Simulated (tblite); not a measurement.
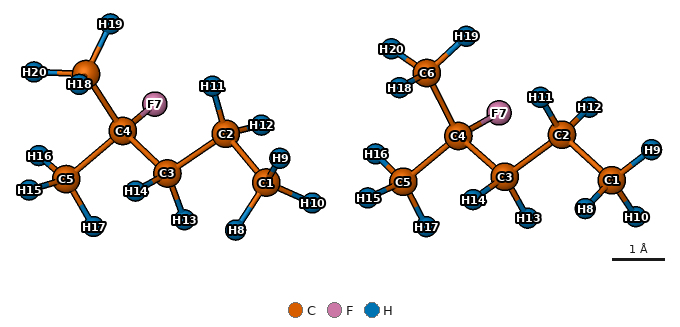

Two geometries of C6H13F, drawn at one scale. One is the start of a relaxation, the other its converged end. The picture is a ball-and-stick view, seen at a tilt.

Method: GFN2-xTB geometry optimisation, gas phase in tblite. 

Q: Which geometry has the lower energy?

A: The right one is the relaxed one. The energy falls by 16.3 kcal/mol in 96 geometry steps. The atom that moves furthest after the best rigid fit is H9 (0.82 Å). Largest moves by element: H 0.82 Å, F 0.20 Å, C 0.13 Å. Some distances before and after: C1–H8 1.134 → 1.088 Å, C4–F7 1.361 → 1.400 Å, C1–H10 1.117 → 1.088 Å, C2–C3 1.503 → 1.528 Å. Among the angles between lasting bonds that change: C3–C4–F7 115.4° → 107.3°, C1–C2–H12 103.1° → 109.5°, C3–C2–H11 116.2° → 109.9°. Groups turn about C1–C2 by about 45°, C4–C6 by about 25°.

The GFN2-xTB geometry optimisation behind this (20 atoms in its input) took 0.49 s of wall time on one thread of Intel Xeon Platinum 8488C, with a peak memory of 0.18 GiB. The host was shared, so the time is rough.
